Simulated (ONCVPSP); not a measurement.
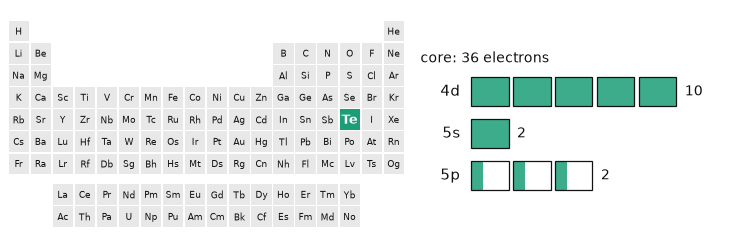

*Left, the place of tellurium in the periodic table; right, the valence shells of the reference configuration: a box for each of the 2l + 1 orbitals, shaded by the share of the shell that is filled, with the electron count at the right.*

# Pseudopotential generation, with input and output: Te

System: tellurium (Te, Z = 52), core [Kr], reference valence 4d10 5s2 5p2 (an ion of charge +2), valence charge 16.
Method: ONCV potential, PBE, scalar-relativistic, made with ONCVPSP 4.0.1.

### Input file
```
# ATOM AND REFERENCE CONFIGURATION
# atsym  z   nc   nv     iexc    psfile
  Te 52.00    8    3        4      upf
#
#   n    l    f
    1    0    2.00
    2    0    2.00
    2    1    6.00
    3    0    2.00
    3    1    6.00
    3    2   10.00
    4    0    2.00
    4    1    6.00
    4    2   10.00
    5    0    2.00
    5    1    2.00
#
# PSEUDOPOTENTIAL AND OPTIMIZATION
# lmax
    2
#
#   l,   rc,      ep,       ncon, nbas, qcut
    0    1.65    0.00    4    8    3.90
    1    2.20    0.00    3    7    3.00
    2    1.40    0.00    4    9   11.80
#
# LOCAL POTENTIAL
# lloc, lpopt,  rc(5),   dvloc0
    4    5    1.05    0.00
#
# VANDERBILT-KLEINMAN-BYLANDER PROJECTORs
# l, nproj, debl
    0    2    0.60
    1    2    3.40
    2    2    2.10
#
# MODEL CORE CHARGE
# icmod, fcfact, rcfact
    3    3.00    1.10
#
# LOG DERIVATIVE ANALYSIS
# epsh1, epsh2, depsh
   -4.00    5.00    0.02
#
# OUTPUT GRID
# rlmax, drl
    6.00    0.01
#
# TEST CONFIGURATIONS
# ncnf
    4
# nvcnf
#   n    l    f
    3
    4    2   10.00
    5    0    2.00
    5    1    4.00
#
    3
    4    2   10.00
    5    0    2.00
    5    1    3.00
#
    3
    4    2   10.00
    5    0    2.00
    5    1    1.00
#
    3
    4    2    9.00
    5    0    2.00
    5    1    4.00
#
```

Command:
```bash
oncvpsp.x < Te.dat > Te.out
```

### The program's output (extracts)
```
ONCVPSP  (Optimized Norm-Conservinng Vanderbilt PSeudopotential)
scalar-relativistic version 4.0.1

#   n    l    f        energy (Ha)
    1    0    2.00    -1.1630806E+03
    2    0    2.00    -1.7896724E+02
    2    1    6.00    -1.6072726E+02
    3    0    2.00    -3.6190166E+01
    3    1    6.00    -3.0261581E+01
    3    2   10.00    -2.1299928E+01
    4    0    2.00    -6.7551219E+00
    4    1    6.00    -4.9179157E+00
    4    2   10.00    -2.2412486E+00
    5    0    2.00    -1.2022540E+00
    5    1    2.00    -8.1967105E-01

Reference configufation results
  iterations    22
  all-electron total energy (Ha)   -6.79346532D+03

Begin loop to  construct optimized pseudo wave functions
and semi-local pseudopoentials for all angular momenta

WARNING wellstate: negative energy specified for n= 6 l=  0
WARNING scattering state with energy  0.25000000
WARNING will be used for the first projector

   Wellstate for l =  0  n =  7
     eigenvalue =   0.2500
     asymptotic potential =   0.7500
     half-point radius =  5.9125

Calculating optimized projector #   1

 for l=   0

    Fraction of norm inside rc  0.317412
    Optimizing pswf for qcut=   3.91 a_B^-1,  ecut=   7.63 Ha
    Residual kinetic energy error=  1.20D-03 Ha
 ERROR pspot:  first pseudo wave function has node,          program will stop
 ERROR pspot: try changing psp parameters for this l
```

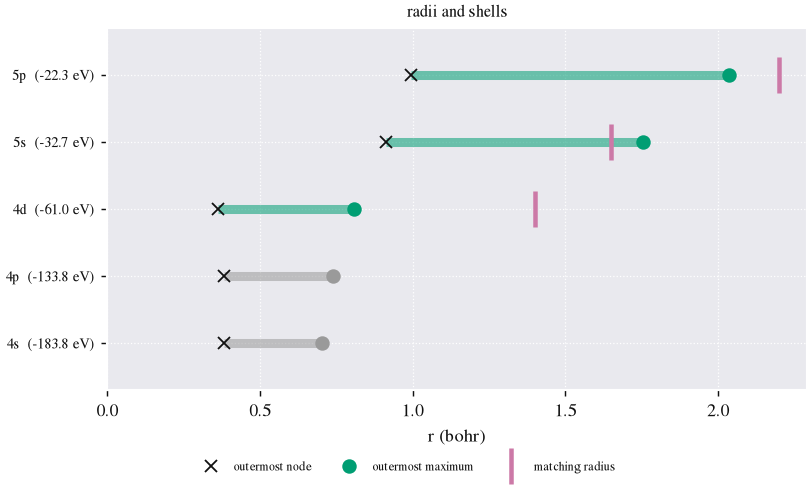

*Outer shells of the all-electron reference atom: each bar runs from the outermost node (or the nucleus) to the outermost maximum of u(r); the tick is the radius chosen for the pseudo-wave. Shells without a tick have no pseudo-wave of their own. Levels, nodes and maxima are from ld1.x, scalar-relativistic.*

- Radii against the shells: 4d: 1.40 bohr, outside the maximum; 5s: 1.65 bohr, between node and maximum; 5p: 2.20 bohr, outside the maximum.

### Outcome

- outcome: ended with an error
- hardware: 1 CPU thread, shared host

### What went wrong

The generator stopped with the message “ERROR pspot: first pseudo wave function has node, program will stop”. In words: the optimised pseudo-wave of the first projector has a node, so the radial equation cannot be inverted for a potential. It was at work on the s channel when it stopped.

Run time: the ONCVPSP run behind this lasted 0.3 s of wall time on one thread (processor not recorded).
